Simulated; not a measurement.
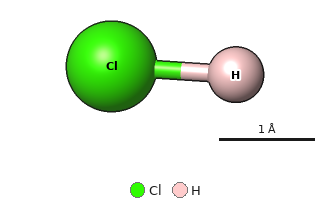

**Figure 1.** The input geometry (ball-and-stick view, seen at an oblique angle).

HCl: geometry relaxation

The run: geometry relaxation of HCl. Method and program: RKS PBE-D4/aug-cc-pVTZ.

## Output
```
The last accepted step is kept in [file] (removed where the run ends without a failure and the disk answers)
Engine: dft, x86_64-unknown-linux-gnu
Functional definition: PBE
  parameter kappa = 0.804
  parameter beta = 0.06672455060314922
  exchange = pbe_x(kappa = kappa, mu = beta*pi^2/3)
  correlation = pbe_c(beta = beta)
408 factors; their error is unknown
mean field evaluation 1: about -12534.1893 eV, gradient 1.1e1 eV
mean field evaluation 2: about -12534.1375 eV, gradient 1.3e1 eV
mean field evaluation 4: about -12534.5102 eV, gradient 6.6e-1 eV
mean field evaluation 8: about -12534.4973 eV, gradient 2.9e-3 eV
mean field -12534.49728115 eV, -460.6342788949 hartree, gradient 5.1e-5 eV, S^2 0.000000; 0 other end points of the search recorded, 0 dependent functions left out
the calculation of the forces begins
reference -12534.49732175 eV, -460.6342803867 hartree; 9, 9 occupied and 64, 64 virtual orbitals, 408 factors
relax step   1: F+E_penalty+E_count = -12534.50298929 eV  Δ(F+E_penalty+E_count) = +0.000e0 eV  max|allowed force component| = 1.050e0 eV/Å  Δτ_max = 0.0000 Å  (23 SCF iters, accepted)
these checks for a lower state are left out or cut short: starts, cluster_reference, orbital_swaps, neighbouring_geometries, increment
408 factors; their error is unknown
mean field evaluation 16: about -12534.5148 eV, gradient 9.3e-2 eV
mean field -12534.51483025 eV, -460.6349238125 hartree, gradient 1.3e-5 eV, S^2 0.000000; 0 other end points of the search recorded, 0 dependent functions left out
the calculation of the forces begins
reference -12534.51487076 eV, -460.6349253012 hartree; 9, 9 occupied and 64, 64 virtual orbitals, 408 factors
relax step   2: F+E_penalty+E_count = -12534.52051772 eV  Δ(F+E_penalty+E_count) = -1.753e-2 eV  max|allowed force component| = 4.476e-1 eV/Å  Δτ_max = 0.0116 Å  (27 SCF iters, accepted)
these checks for a lower state are left out or cut short: starts, cluster_reference, orbital_swaps, neighbouring_geometries, increment
408 factors; their error is unknown
mean field -12534.51834466 eV, -460.6350529645 hartree, gradient 1.3e-5 eV, S^2 0.000000; 0 other end points of the search recorded, 0 dependent functions left out
the calculation of the forces begins
reference -12534.51838511 eV, -460.6350544510 hartree; 9, 9 occupied and 64, 64 virtual orbitals, 408 factors
relax step   3: F+E_penalty+E_count = -12534.52401677 eV  Δ(F+E_penalty+E_count) = -3.499e-3 eV  max|allowed force component| = 3.076e-2 eV/Å  Δτ_max = 0.0083 Å  (27 SCF iters, accepted)
these checks for a lower state are left out or cut short: starts, cluster_reference, orbital_swaps, neighbouring_geometries, increment
408 factors; their error is unknown
mean field evaluation 32: about -12534.5184 eV, gradient 2.1e-5 eV
mean field -12534.51835720 eV, -460.6350534256 hartree, gradient 1.0e-5 eV, S^2 0.000000; 0 other end points of the search recorded, 0 dependent functions left out
the calculation of the forces begins
reference -12534.51839766 eV, -460.6350549124 hartree; 9, 9 occupied and 64, 64 virtual orbitals, 408 factors
relax step   4: F+E_penalty+E_count = -12534.52403061 eV  Δ(F+E_penalty+E_count) = -1.384e-5 eV  max|allowed force component| = 1.038e-2 eV/Å  Δτ_max = 0.0007 Å  (20 SCF iters, accepted)
these checks for a lower state are left out or cut short: starts, cluster_reference, orbital_swaps, neighbouring_geometries, increment
408 factors; their error is unknown
mean field -12534.51835932 eV, -460.6350535033 hartree, gradient 5.0e-6 eV, S^2 0.000000; 0 other end points of the search recorded, 0 dependent functions left out
the calculation of the forces begins
reference -12534.51839978 eV, -460.6350549900 hartree; 9, 9 occupied and 64, 64 virtual orbitals, 408 factors
relax step   5: F+E_penalty+E_count = -12534.52403240 eV  Δ(F+E_penalty+E_count) = -1.789e-6 eV  max|allowed force component| = 3.537e-6 eV/Å  Δτ_max = 0.0002 Å  (18 SCF iters, accepted)
```

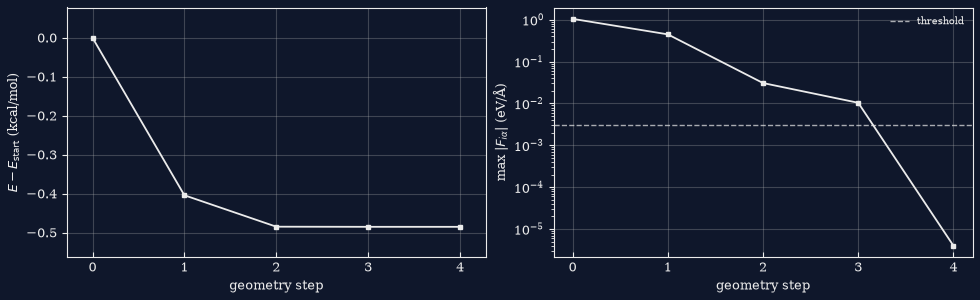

**Figure 2.** Progress of the relaxation, step by step (the first geometry is step 0 here and step 1 in the log).

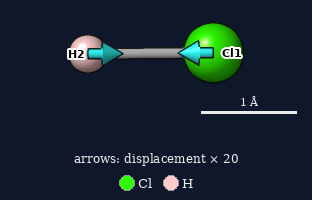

**Figure 3.** The starting structure with the displacements as teal arrows, magnified 20 times (ball-and-stick view, seen on its broad side). The two geometries are laid on each other by the best rigid fit. The largest moves after the best rigid fit, 0.019 Å, are those of Cl1 and H2. Largest moves by element: H 0.019 Å, Cl 0.019 Å. Among the contacts that change: Cl1–H2 1.330 → 1.291 Å. After 4 geometry steps the energy has fallen by 0.49 kcal/mol. Largest force component: 1 eV/Å at the start, under 0.0001 eV/Å at the end. (Atoms are counted from 1 in the order of the input.)

```
408 factors; their error is unknown
mean field -12534.51835932 eV, -460.6350535033 hartree, gradient 3.4e-5 eV, S^2 0.000000; 1 other end points of the search recorded, 0 dependent functions left out
the calculation of the forces begins
reference -12534.51839978 eV, -460.6350549900 hartree; 9, 9 occupied and 64, 64 virtual orbitals, 408 factors
Total energy: -12534.52407285 eV, -460.6352634718 hartree
Atom 0 at     0.019346     0.000000     0.000000 Å, force     0.000004     0.000000    -0.000000 eV/Å
Atom 1 at     1.310654    -0.000000    -0.000000 Å, force    -0.000004    -0.000000    -0.000000 eV/Å
Dipole moment:     0.230239     0.000000    -0.000000 e Å
```

## Trajectory as extended XYZ (Å, eV, eV/Å), 5 frames, from step=1 to step=5
```
2
Properties=species:S:1:pos:R:3:forces:R:3 step=1 energy=-12534.50299
Cl    0.0000    0.0000    0.0000    1.0500   0.0000   0.0000
H     1.3300    0.0000    0.0000   -1.0500   0.0000   0.0000
2
Properties=species:S:1:pos:R:3:forces:R:3 step=2 energy=-12534.52052
Cl    0.0116    0.0000    0.0000    0.4476   0.0000   0.0000
H     1.3184    0.0000    0.0000   -0.4476   0.0000   0.0000
2
Properties=species:S:1:pos:R:3:forces:R:3 step=3 energy=-12534.52402
Cl    0.0199    0.0000    0.0000   -0.0308   0.0000   0.0000
H     1.3101    0.0000    0.0000    0.0308   0.0000   0.0000
2
Properties=species:S:1:pos:R:3:forces:R:3 step=4 energy=-12534.52403
Cl    0.0192    0.0000    0.0000    0.0104   0.0000   0.0000
H     1.3108    0.0000    0.0000   -0.0104   0.0000   0.0000
2
Properties=species:S:1:pos:R:3:forces:R:3 step=5 energy=-12534.52403
Cl    0.0193    0.0000    0.0000    0.0000   0.0000   0.0000
H     1.3107    0.0000    0.0000    0.0000   0.0000   0.0000
```

This output came from the following input.

## The input
```yaml
crystal:
  periodic: [false, false, false]
  atoms:
    - { symbol: Cl, position_ang: [0.0, 0.0, 0.0] }
    - { symbol: H, position_ang: [1.33, 0.0, 0.0] }
basis:
  gaussian: { orbitals: aug-cc-pVTZ }
hamiltonian:
  xc: pbe
  dispersion: d4
output:
  forces: true
relax:
  f_tol: 0.003
  max_steps: 120
```

Launched with:
```bash
dft run input.yaml --threads 1 --pin off --max-ram 2560MiB --backend cpu --events-out ev --progress --plain --runs-dir out
```

## Results in brief

- outcome: converged
- total energy: −12534.5241 eV
- mean-field energy: −12534.5184 eV
- largest force (length of the vector) at the end: under 0.001 eV/Å
- hardware: 1 thread of Intel Xeon @ 2.50GHz (Skylake/Cascade Lake), 189 GiB of memory available, shared host
- wall time: 15 s (CPU time 7.6 s; the host was busy)
- peak memory: 0.11 GiB
